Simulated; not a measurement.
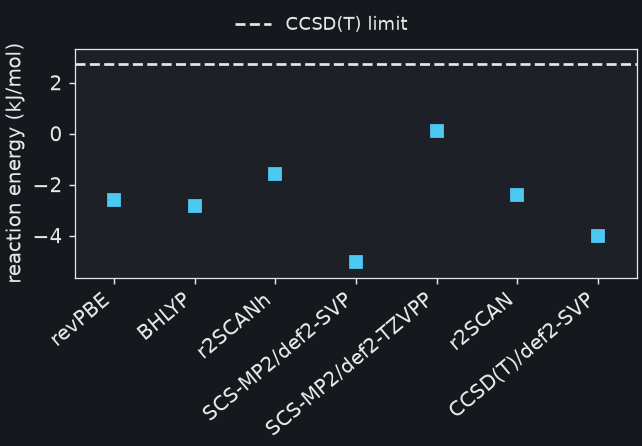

Electronic reaction energy of CH₈BNSi (CB(N)[SiH3]) + H₂O (O) → CH₇BOSi (CB(O)[SiH3]) + NH₃ (N) (SMILES in brackets) at several levels (functionals in def2-TZVPP unless a basis is named), isolated molecules at PBE0-D4 triple-zeta geometries, minima by their frequencies, no zero-point or thermal terms. The line is frozen-core CCSD(T) at the basis limit (MP2 extrapolated from triple and quadruple zeta, plus CCSD(T) less MP2 in a smaller set). The distance of SCS-MP2/def2-SVP, SCS-MP2/def2-TZVPP and CCSD(T)/def2-SVP to the limit includes basis error.

What range do the values span, the line included?

From −5.0 kJ/mol (SCS-MP2/def2-SVP) to 2.7 kJ/mol (CCSD(T) limit).

What do zero-point energy and temperature add?

Zero-point change 0.5 kJ/mol; at 298.15 K and 1 bar the CCSD(T) limit plus thermal terms gives an enthalpy of reaction of 3.0 and a free energy of 1.2 kJ/mol (harmonic PBE0-D4 modes, ideal gas).
